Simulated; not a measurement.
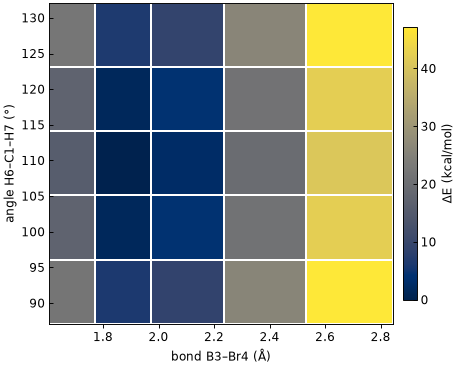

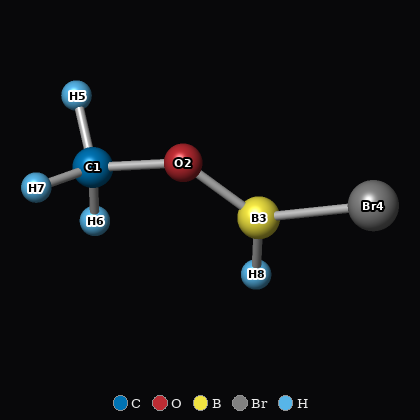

Energy landscape of CH4BBrO, SMILES COBBr. Two internal coordinates are moved rigidly from the geometry relaxed at PBE0-D4/def2-TZVP, all others fixed. Coordinates scanned: (1) bond B3–Br4; (2) angle H6–C1–H7. Grid: 5 × 5 points. Energies: kcal/mol, counted from the lowest grid point. Level of theory: RKS PBE-D4/def2-TZVPP.

In the figure: one coloured cell a grid point. The second picture is the structure at the lowest point.

**Describe this landscape.**

The lowest grid point is at bond B3–Br4 = 1.853 Å, angle H6–C1–H7 = 109.6°. The bottom of the well lies between grid points, at about bond B3–Br4 = 1.933 Å, angle H6–C1–H7 = 110°, about 1.4 kcal/mol lower on the interpolated surface. No other kind of well shows on this grid. The highest grid point, bond B3–Br4 = 2.687 Å, angle H6–C1–H7 = 127.6°, lies 47.2 kcal/mol above the lowest. Round the minimum the two coordinates are nearly uncoupled.

Grid values (kcal/mol):

| angle H6–C1–H7 ↓, bond B3–Br4 → | 1.689 | 1.853 | 2.094 | 2.375 | 2.687 |
| --- | --- | --- | --- | --- | --- |
| 127.6 | 22.2 | 6.4 | 9.2 | 26.0 | 47.2 |
| 118.6 | 17.4 | 1.6 | 4.4 | 21.2 | 42.4 |
| 109.6 | 15.8 | 0.0 | 2.8 | 19.6 | 40.8 |
| 100.6 | 17.3 | 1.6 | 4.3 | 21.2 | 42.3 |
| 91.6 | 22.0 | 6.2 | 9.0 | 25.9 | 47.0 |

Run times: 25 timed runs behind this (PBE-D4/def2-TZVPP; inputs of 8 atoms) took 1.1 to 2.1 s of wall time each (median 1.7 s), on 4 threads (processor not recorded). The program was a development build.
